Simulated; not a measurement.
## Stack of 1T-MgI2 under antimonene, shifted by a third of the diagonal in a perpendicular field

Aim: how the stack of 1T-MgI2 under antimonene, shifted by a third of the diagonal screens a field along its normal, and what the field does to its bands. A positive field points along +c.

Calculated with an electronic-structure code; plane-wave DFT, PBE-D3(BJ), built-in PAW.

## Step 1: The structure

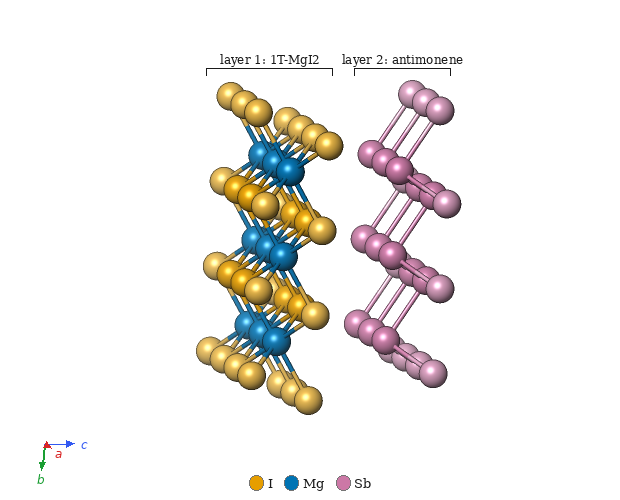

The starting structure, seen from the side, with the c axis across the page (iodine orange, magnesium blue, antimony pink). 2×2×1 cells are drawn. Some periodic images of atoms are drawn too.

The cell holds 5 atoms: 2 I, 1 Mg and 2 Sb. Its edges and angles: a = 4.160 Å, b = 4.160 Å, c = 45.792 Å, α = 90.0°, β = 90.0°, γ = 120.0°. Regions: layer 1: 1T-MgI2, 3 atoms (2 I and 1 Mg); layer 2: antimonene, 2 atoms (2 Sb). Vacuum lies along c.

## Step 2: Relaxation

The starting cell is a guess, so the in-plane lattice and the atoms are relaxed first, with the slab cut off from its images along the normal.

Input file input.yaml:

```yaml
crystal:
  lattice:
    - [4.16, 0.0, 0.0]
    - [-2.08, 3.6026656797, 0.0]
    - [0.0, 0.0, 45.7921035866]
  atoms:
    - { symbol: I, position: [0.6666666667, 0.3333333333, 0.4192862633] }
    - { symbol: Mg, position: [0.0, 0.0, 0.4475892171] }
    - { symbol: I, position: [0.3333333333, 0.6666666667, 0.4758921709] }
    - { symbol: Sb, position: [0.0, 0.0, 0.5446813235] }
    - { symbol: Sb, position: [0.6666666667, 0.3333333333, 0.5807137367] }
  periodic: [true, true, false]
kpoints:
  mp_grid: { grid: [12, 12, 1] }
hamiltonian:
  xc: pbe
  dispersion: d3bj
scf:
  occupations: { method: fermi_dirac, width: 0.05 }
  convergence: { dr2_threshold: 1.0e-09 }
relax:
  f_tol: 0.004
  max_steps: 90
  cell: {}
output:
  write_potential: true
  write_density: true
  volumetric_format: npy
```

Run with:

```bash
> dft run input.yaml --threads 2 --pin off --max-ram 3072MiB --backend cpu --events-out ev --progress --plain --runs-dir out
```

Numbers of over 12 decimals in the logs are rounded to 6 here.

The program printed:

```text
Warning: relax.cell: scf.convergence.dr2_threshold = 1e-9 eV is looser than the 1.65297306824e-10 eV advised for a relaxation that steers and ends on the stress (1e-10 eV for each atom of the cell: 5, times the square of relax.cell.stress_2d_tol = 0.05 N/m over 17.4 Å (the atoms' height at the walk's start and 5 Å past either face), 2.875e-2 GPa, over a crystal's default 0.05). What an SCF threshold leaves in a stress goes as its square root, and in the free energy as the threshold itself, and one threshold admits the most on a small cell: [figures from the program's tests cut] Set scf.convergence.dr2_threshold to 1.65297306824e-10 eV or tighter. [rest of the remark cut]
Engine: dft, x86_64-unknown-linux-gnu
Pseudopotentials: kind: paw
Pseudopotential: I, paw, valence charge 17, recommended cutoff 420 eV (normal), I.paw
Pseudopotential: Mg, paw, valence charge 10, recommended cutoff 420 eV (normal), Mg.paw
Pseudopotential: Sb, paw, valence charge 15, recommended cutoff 420 eV (normal), Sb.paw
Functional definition: PBE
  parameter kappa = 0.804
  parameter beta = 0.066725
  exchange = pbe_x(kappa = kappa, mu = beta*pi^2/3)
  correlation = pbe_c(beta = beta)
Crystal: 5 atoms, lattice volume = 686.290 Å³
Basis set: ecut = 420 eV, 13251 PW (Γ), exchange–correlation on 60×60×640 points (8 copies of the dense FFT grid, shifted against one another)
Bands: 45, of which v1, the nominal top of the filled ones, is band 37 counted from 1 (36 counted from 0)
Symmetry: 6 space group operations
Space group: P3m1 (ITA 156), of the structure as read, at distance tolerance 8.8e-5 Å
k-points: 19 of 144 (time reversal used)
Non-local potential: I, projectors of the file, l = 0: 2, l = 1: 2, l = 2: 2, l = 3: 2
Non-local potential: Mg, projectors of the file, l = 0: 3, l = 1: 2, l = 2: 1
Non-local potential: Sb, projectors of the file, l = 0: 2, l = 1: 2, l = 2: 2, l = 3: 2
PAW form: soft (Blöchl's): semilocal exchange-correlation on the pseudo side does not see the compensation charge
PAW one-centre angular grid: I, 590 points (default); XC on 64 Gauss nodes
PAW one-centre angular grid: Mg, 110 points (default); XC on 64 Gauss nodes
PAW one-centre angular grid: Sb, 590 points (default); XC on 64 Gauss nodes
Initial density: superposition of atomic densities (neutral atoms: chi_scale 0, normalization atom), corrected by the library's trained network
Initial wavefunctions: pseudopotential atomic-orbital guess
Functional: x = pbe(κ = 0.804, μ = 0.219515), c = pbe(β = 0.066725)
SCF iter   1: F=—  HF=-29922.141780 eV  |F-HF|=—  |Δ(HF+E_count)|=         —  Δρ=5.61e-4  dr2=1.51e-2  ethr=1.77e-3  ⟨swp⟩=22.5  Hψ=6431  notcnv=0  defer=4
preconditioner: auto → Resta (q_TF=auto, 1.882 Å⁻¹)  ε∞=1.6  [insulator: Δε(μ)=1.466 eV  Ē_g=9.293 eV  σ=0.050 eV  W_gap=1.00  n_scr=92 (ndim 8)  ℏωp=7.2 eV  f_vac=0.752  D(μ)=0.00/eV (n_scr^D=0)  ε∞_Penn≈1.6  vacuum switching on, ρ_ref=6.3e-3 e/Å³]
SCF iter   2: F=—  HF=-29922.136745 eV  |F-HF|=—  |Δ(HF+E_count)|=   5.04e-3  Δρ=4.96e-4  dr2=1.09e-2  ethr=2.04e-5  ⟨swp⟩=4.4  Hψ=2389  notcnv=0  defer=44
SCF iter   3: F=—  HF=-29922.136566 eV  |F-HF|=—  |Δ(HF+E_count)|=   1.79e-4  Δρ=2.96e-4  dr2=7.65e-3  ethr=1.48e-5  ⟨swp⟩=2.3  Hψ=1035  notcnv=0  defer=44
SCF iter   4: F=—  HF=-29922.136188 eV  |F-HF|=—  |Δ(HF+E_count)|=   3.78e-4  Δρ=1.51e-4  dr2=5.03e-4  ethr=1.03e-5  ⟨swp⟩=2.4  Hψ=872  notcnv=0  defer=44
SCF iter   5: F=—  HF=-29922.136352 eV  |F-HF|=—  |Δ(HF+E_count)|=   1.64e-4  Δρ=8.14e-5  dr2=9.01e-5  ethr=6.79e-7  ⟨swp⟩=2.9  Hψ=1111  notcnv=0  defer=44
SCF iter   6: F=—  HF=-29922.136439 eV  |F-HF|=—  |Δ(HF+E_count)|=   8.63e-5  Δρ=2.91e-5  dr2=7.82e-6  ethr=1.22e-7  ⟨swp⟩=2.8  Hψ=1559  notcnv=0  defer=44
SCF iter   7: F=—  HF=-29922.136444 eV  |F-HF|=—  |Δ(HF+E_count)|=   5.33e-6  Δρ=6.34e-6  dr2=3.24e-7  ethr=1.06e-8  ⟨swp⟩=3.1  Hψ=1617  notcnv=0  defer=44
SCF iter   8: F=—  HF=-29922.136303 eV  |F-HF|=—  |Δ(HF+E_count)|=   1.41e-4  Δρ=1.76e-6  dr2=2.78e-8  ethr=4.38e-10  ⟨swp⟩=3.4  Hψ=1510  notcnv=0  defer=44
SCF iter   9: F=—  HF=-29922.136303 eV  |F-HF|=—  |Δ(HF+E_count)|=   1.13e-7  Δρ=4.92e-7  dr2=2.69e-9  ethr=3.76e-11  ⟨swp⟩=2.9  Hψ=1600  notcnv=0  defer=44
SCF iter  10: F=-29922.136303 eV  HF=-29922.136303 eV  |F-HF|=2.89e-9  |Δ(HF+E_count)|=   1.13e-8  Δρ=2.00e-7  dr2=4.87e-10  ethr=1.35e-12  ⟨swp⟩=12.3  Hψ=5791  notcnv=0
SCF 1 converged in 10 iterations: F = -29922.136303 eV  dr2 = 4.87e-10
  greatest PAW one-centre occupation: 1.000 electrons in one spin orbital (limit 2), on the Mg atom at site 1 (counted from 0), in its partial waves of l = 0
relax step   1: F+E_penalty+E_count = -29922.13630323 eV  Δ(F+E_penalty+E_count) = +0.000e0 eV  max|allowed force component| = 2.487e0 eV/Å  Δτ_max = 0.0000 Å  P = +4.133 N/m  Ω = 686.290 Å³  fix = [c, alpha, beta]  reactions: c +0.000 N/m  (10 SCF iters, accepted)
Crystal: 5 atoms, lattice volume = 690.488 Å³
Basis set: ecut = 420 eV, 13275 PW (Γ), exchange–correlation on 60×60×640 points (8 copies of the dense FFT grid, shifted against one another)
Initial density: handed on by an earlier stage of this run
Initial wavefunctions: those handed on with the density
iter 1 solved again at ethr=5.97e-5 eV; its pass at ethr=3.10e-3 eV (dr2=4.41e-2 eV) is discarded
SCF iter   1: F=—  HF=-29922.808243 eV  |F-HF|=—  |Δ(HF+E_count)|=         —  Δρ=2.12e-3  dr2=3.68e-2  ethr=5.97e-5  ⟨swp⟩=3.9  Hψ=5664  notcnv=0
preconditioner: auto → Resta (q_TF=auto, 1.880 Å⁻¹)  ε∞=1.6  [insulator: Δε(μ)=1.505 eV  Ē_g=9.197 eV  σ=0.050 eV  W_gap=1.00  n_scr=92 (ndim 8)  ℏωp=7.2 eV  f_vac=0.747  D(μ)=0.00/eV (n_scr^D=0)  ε∞_Penn≈1.6  vacuum switching on, ρ_ref=6.1e-3 e/Å³]
SCF iter   2: F=—  HF=-29922.802113 eV  |F-HF|=—  |Δ(HF+E_count)|=   6.13e-3  Δρ=1.09e-3  dr2=1.04e-2  ethr=4.98e-5  ⟨swp⟩=4.1  Hψ=1449  notcnv=0
SCF iter   3: F=—  HF=-29922.803652 eV  |F-HF|=—  |Δ(HF+E_count)|=   1.54e-3  Δρ=7.04e-4  dr2=2.54e-2  ethr=1.41e-5  ⟨swp⟩=4.3  Hψ=1850  notcnv=0  defer=2  recentre
SCF iter   4: F=—  HF=-29922.801542 eV  |F-HF|=—  |Δ(HF+E_count)|=   2.11e-3  Δρ=3.37e-4  dr2=3.29e-3  ethr=1.41e-5  ⟨swp⟩=2.6  Hψ=1130  notcnv=0  defer=20
SCF iter   5: F=—  HF=-29922.801343 eV  |F-HF|=—  |Δ(HF+E_count)|=   1.99e-4  Δρ=8.83e-5  dr2=4.90e-5  ethr=4.45e-6  ⟨swp⟩=2.7  Hψ=990  notcnv=0  defer=20
SCF iter   6: F=—  HF=-29922.801350 eV  |F-HF|=—  |Δ(HF+E_count)|=   6.71e-6  Δρ=2.88e-5  dr2=1.87e-5  ethr=6.62e-8  ⟨swp⟩=3.5  Hψ=1658  notcnv=0  defer=20
SCF iter   7: F=—  HF=-29922.801355 eV  |F-HF|=—  |Δ(HF+E_count)|=   4.78e-6  Δρ=1.21e-5  dr2=9.69e-7  ethr=2.53e-8  ⟨swp⟩=2.8  Hψ=1069  notcnv=0  defer=20
[...]
relax step   4: F+E_penalty+E_count = -29923.00075329 eV  Δ(F+E_penalty+E_count) = -4.055e-2 eV  max|allowed force component| = 1.402e-1 eV/Å  Δτ_max = 0.1942 Å  P = -0.423 N/m  Ω = 680.647 Å³  energy of the carried Pulay correction = +1.739e-4 eV  fix = [c, alpha, beta]  reactions: c -0.000 N/m  (10 SCF iters, accepted)
[...]
relax step   5: F+E_penalty+E_count = -29923.00743221 eV  Δ(F+E_penalty+E_count) = -6.679e-3 eV  max|allowed force component| = 1.033e-1 eV/Å  Δτ_max = 0.0725 Å  P = -0.251 N/m  Ω = 669.840 Å³  energy of the carried Pulay correction = +5.111e-4 eV  fix = [c, alpha, beta]  reactions: c -0.000 N/m  (10 SCF iters, accepted)
[...]
relax step   6: F+E_penalty+E_count = -29923.00971716 eV  Δ(F+E_penalty+E_count) = -2.285e-3 eV  max|allowed force component| = 3.626e-2 eV/Å  Δτ_max = 0.0348 Å  P = -0.171 N/m  Ω = 670.121 Å³  energy of the carried Pulay correction = +5.023e-4 eV  fix = [c, alpha, beta]  reactions: c -0.000 N/m  (9 SCF iters, accepted)
[...]
relax step   7: F+E_penalty+E_count = -29923.00968786 eV  Δ(F+E_penalty+E_count) = +2.930e-5 eV  max|allowed force component| = 8.195e-2 eV/Å  Δτ_max = 0.0109 Å  P = +0.080 N/m  Ω = 668.137 Å³  energy of the carried Pulay correction = +5.647e-4 eV  fix = [c, alpha, beta]  (8 SCF iters, rejected (line search))
[...]
relax step   8: F+E_penalty+E_count = -29923.01005831 eV  Δ(F+E_penalty+E_count) = -3.411e-4 eV  max|allowed force component| = 8.524e-3 eV/Å  Δτ_max = 0.0023 Å  P = -0.018 N/m  Ω = 668.271 Å³  energy of the carried Pulay correction = +5.605e-4 eV  fix = [c, alpha, beta]  reactions: c -0.000 N/m  (8 SCF iters, accepted)
[...]
relax step   9: F+E_penalty+E_count = -29923.01006738 eV  Δ(F+E_penalty+E_count) = -9.072e-6 eV  max|allowed force component| = 1.027e-3 eV/Å  Δτ_max = 0.0030 Å  P = -0.003 N/m  Ω = 668.222 Å³  energy of the carried Pulay correction = +5.621e-4 eV  fix = [c, alpha, beta]  reactions: c -0.000 N/m  (7 SCF iters, accepted)
Initial wavefunctions: pseudopotential atomic-orbital guess (no wavefunctions were taken with the density)
iter 1 solved again at ethr=8.09e-7 eV; its pass at ethr=3.10e-3 eV (dr2=5.99e-4 eV) is discarded
SCF iter   1: F=—  HF=-29923.009433 eV  |F-HF|=—  |Δ(HF+E_count)|=         —  Δρ=1.12e-5  dr2=1.56e-7  ethr=8.09e-7  ⟨swp⟩=5.0  Hψ=8942  notcnv=0
eigensolver tolerance schedule: the retry pair's looser diagonalisation over-reported the residual by 3834.50 of it (diagonalisation noise at an unbounded share of the residual, at the tolerance the schedule requests for it); recorded, not acted on — ethr = c·dr2/N_el stays at c = 1.0e-1
SCF iter   2: F=—  HF=-29923.009482 eV  |F-HF|=—  |Δ(HF+E_count)|=   4.95e-5  Δρ=4.58e-6  dr2=2.34e-8  ethr=2.11e-10  ⟨swp⟩=5.2  Hψ=2718  notcnv=0
SCF iter   3: F=—  HF=-29923.009482 eV  |F-HF|=—  |Δ(HF+E_count)|=   6.26e-8  Δρ=1.70e-6  dr2=4.12e-8  ethr=3.16e-11  ⟨swp⟩=3.8  Hψ=1848  notcnv=0
SCF iter   4: F=—  HF=-29923.009482 eV  |F-HF|=—  |Δ(HF+E_count)|=   6.58e-9  Δρ=1.12e-6  dr2=4.84e-8  ethr=3.16e-11  ⟨swp⟩=2.8  Hψ=1172  notcnv=0
SCF iter   5: F=—  HF=-29923.009482 eV  |F-HF|=—  |Δ(HF+E_count)|=   2.31e-9  Δρ=4.09e-7  dr2=3.07e-9  ethr=3.16e-11  ⟨swp⟩=2.5  Hψ=996  notcnv=0
SCF iter   6: F=-29923.009482 eV  HF=-29923.009482 eV  |F-HF|=3.13e-10  |Δ(HF+E_count)|=  2.66e-10  Δρ=1.05e-7  dr2=1.67e-10  ethr=1.35e-12  ⟨swp⟩=15.5  Hψ=6342  notcnv=0
SCF 10 converged in 6 iterations: F = -29923.009482 eV  dr2 = 1.67e-10
relax step  10: F+E_penalty+E_count = -29923.00948225 eV  Δ(F+E_penalty+E_count) = +5.851e-4 eV  max|allowed force component| = 1.092e-3 eV/Å  Δτ_max = 0.0000 Å  P = -0.002 N/m  Ω = 668.222 Å³  fix = [c, alpha, beta]  reactions: c -0.000 N/m  stress off target by 1.74e-3 N/m on what of the cell is left free  SCF on the basis re-selected at this cell (its energy is not comparable with the rows above)  (6 SCF iters)
basis re-selected at this cell: Δ(F+E_penalty+E_count) = +5.851e-4 eV, ΔP = +0.002 N/m vs the last step (what re-selecting the basis moved, of the pressure what is left beyond the Pulay correction that the steps carried, after the strain that the cell walked since its last selection, with what the two solves' SCF thresholds leave and, on support functions, any second-order correction that the steps lacked; it is no m [...]
WARN: The output density's exchange-correlation potential varies sharply where the density is thin. Do not read a vacuum level from v_tot or v_xc, or from such a field of the output density. On a cell that repeats whose density bears no net charge and no dipole along the vacuum's axis use v_es (v_loc + v_h of the components); under efield.dipole_correction with no amplitude use v_es + v_field, which holds any externa [...]
SCF converged after 6 iterations
Free energy (F): -29923.009482 eV
Harris-Foulkes:  -29923.009482 eV  (|F-HF|=3.13e-10)
Internal energy: -29923.009482 eV  (E = F + TS)
E sigma→0 (E₀):  -29923.009482 eV
Entropy (-TS):   -0.000000 eV (-0.000 meV/atom)
Fermi energy:    -4.055883 eV
--- Per-component energies (eV) ---
  E_band       = -2376.532433
  E_kinetic    = 867.315910
  E_local      = -273094.517286  (includes V_loc(G=0)·N_el)
  E_nonlocal   = 638.583550
  E_hartree    = 135775.210013
  E_xc         = -561.453740
  E_vxc        = -486.244719  (∫ρ·V_xc dr)
  E_paw        = -19076.672380  (= ΣΔE_a)
  E_vpaw       = -1852.093216  (= ΣTr[D̂ρ^β])
  E_aug_tail   = -0.000040  (compensation charges beyond the density's cutoff)
  E_ewald      = 125529.962337
  E_disp       = -1.437847  (pairwise vdW)
  E_smearing   = -0.000000  (= −TS)
  E_closure    = 0.000000  (closes the sum)
  Σ components = -29923.009482   (vs F -29923.009482, Δ=0.00e0)
--- Forces (eV/Å), atoms counted from 1 ---
  atom   1  I     -0.00000000    -0.00000000    -0.00023626
  atom   2  Mg     0.00000000    -0.00000000    -0.00011260
  atom   3  I      0.00000000     0.00000000     0.00044913
  atom   4  Sb     0.00000000     0.00000000    -0.00109165
  atom   5  Sb    -0.00000000    -0.00000000     0.00099195
  max |Σ_I F_I| component: 5.70e-7 eV/Å
--- 2D stress c σ (N/m, compression-positive) ---
       -0.001741      -0.000000      -0.000000
       -0.000000      -0.001741      -0.000000
       -0.000000      -0.000000      -0.000000
  P = ½ c Tr σ = -0.0017 N/m
--- Band table (eV; the first three rows and the last of 19) ---
  k-point 0: bands = [... 33 lower, -6.4488, -5.1047, -4.7015, -4.7015, -3.0573, -2.0319, -1.9089, -1.9089, ... 4 higher]
  k-point 1: bands = [... 33 lower, -6.4695, -5.4166, -5.0522, -4.8721, -2.5862, -2.0354, -1.7456, -1.7451, ... 4 higher]
  k-point 2: bands = [... 33 lower, -6.5538, -6.4240, -5.2507, -5.0331, -2.8913, -1.5859, -1.4307, -1.3412, ... 4 higher]
  k-point 18: bands = [... 33 lower, -7.3450, -7.3430, -6.5327, -6.5074, -3.1632, -2.1407, -1.3780, -0.9909, ... 4 higher]
  the weakly bound empty levels are not read free of the cell's end (no_gap_told)
--- Relaxed structure (9 steps of the walk, 8 accepted, 1 SCFs on fresh bases) ---
  F+E_penalty+E_count = -29923.00948225 eV   max|allowed force component| = 1.092e-3 eV/Å   (the final SCF, on the basis selected at the relaxed cell)
  cell:  # Å, volume = 668.2215 Å³
    - [4.104872, 0, 0]
    - [-2.052436, 3.554923, 0]
    - [0, 0, 45.7921035866]
  atoms:
    - { symbol: I, position: [0.666667, 0.333333, 0.405213] }
    - { symbol: Mg, position: [-2.497553411973453e-17, -1.7384526180394303e-17, 0.442101] }
    - { symbol: I, position: [0.333333, 0.666667, 0.478952] }
    - { symbol: Sb, position: [-2.169963203580073e-17, -1.08327220125267e-17, 0.553122] }
    - { symbol: Sb, position: [0.666667, 0.333333, 0.588774] }
```

Elapsed: 6.6 min, on 2 threads of Intel Xeon at 2.70GHz, shared host; peak memory 1.1 GiB; 13 min of CPU time.

The steps of the relaxation:

```
step  energy less that of the first step (eV)  largest force component (eV/Å)  volume (Å³)
   1                                   0.0000                          2.4871       686.29
   2                                  -0.6649                          0.9714       690.49
   3                                  -0.8239                          0.2879       686.53
   4                                  -0.8645                          0.1402       680.65
   5                                  -0.8711                          0.1033       669.84
   6                                  -0.8734                          0.0363       670.12
   7                                  -0.8734                          0.0820       668.14
   8                                  -0.8738                          0.0085       668.27
   9                                  -0.8738                          0.0010       668.22
 10*                                  -0.8732                          0.0011       668.22
```

Relaxation steps marked * repeat the geometry before them on a plane-wave basis chosen anew for their cell, so energy and pressure can jump there. Relaxation step 7 was tried and not accepted.

The run keeps the 6 symmetry operations that it works with, so distortions that break them were not tested.

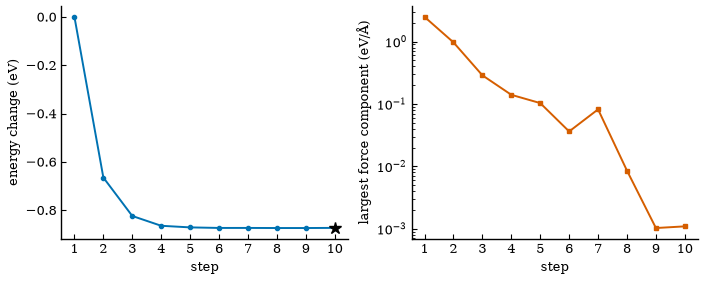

Energy and largest force along the relaxation. Stars mark steps on a basis chosen anew.

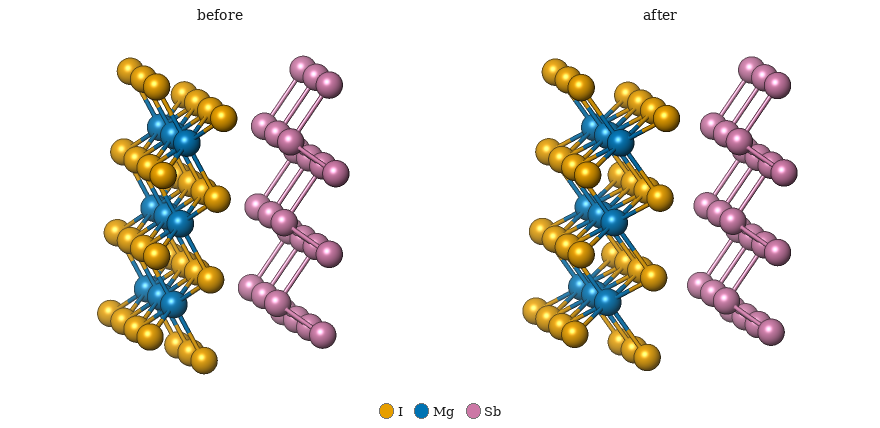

The structure before and after the relaxation, drawn at the same scale.

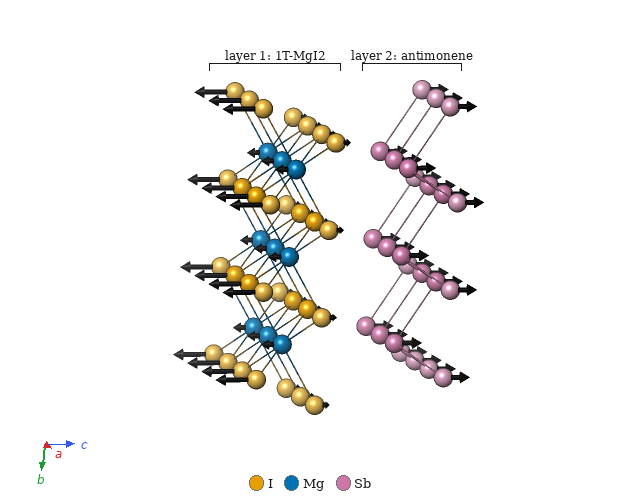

Displacements in the relaxation, exaggerated, measured against the changing cell; the longest in the cell stands for 0.64 Å. 2×2×1 cells are drawn. Some periodic images of atoms are drawn too.

```
cell as run  before  after  change
      a (Å)   4.160  4.105  -1.3 %
      b (Å)   4.160  4.105  -1.3 %
```

The atoms that moved most (Å, along periodic axes as changes of fractional coordinates times the final cell, across vacuum about the mean position):

```
atom     dx     dy      dz  length
  I1  0.000  0.000  -0.644   0.644
 Sb4  0.000  0.000   0.387   0.387
 Sb5  0.000  0.000   0.369   0.369
 Mg2  0.000  0.000  -0.251   0.251
  I3  0.000  0.000   0.140   0.140
```

Final coordinates:

```xyz
5
Lattice="4.1049 0.0000 0.0000 -2.0524 3.5549 0.0000 0.0000 0.0000 45.7921" Properties=species:S:1:pos:R:3
I     2.0524    1.1850   18.5556
Mg    0.0000    0.0000   20.2447
I     0.0000    2.3699   21.9322
Sb    0.0000    0.0000   25.3286
Sb    2.0524    1.1850   26.9612
```

The lattice constant a goes from 4.160 to 4.105 Å.

(Part 1 of 2 ends here.)

[Logs are printed without paths, hosts, clocks, repeated set-up lines and the standing remarks that a program may print on its own settings, such as how far it seeks lower states.]

[Hosts, paths, dates, database ids (printed as entryN), source tags and the programs' standing remarks are cut or masked in the printed files.]

[Maps of the electrostatic potential energy from the program leave out the sawtooth potential of an applied field or a dipole correction, so their vacuum need not be flat; planar profiles and work functions include it.]
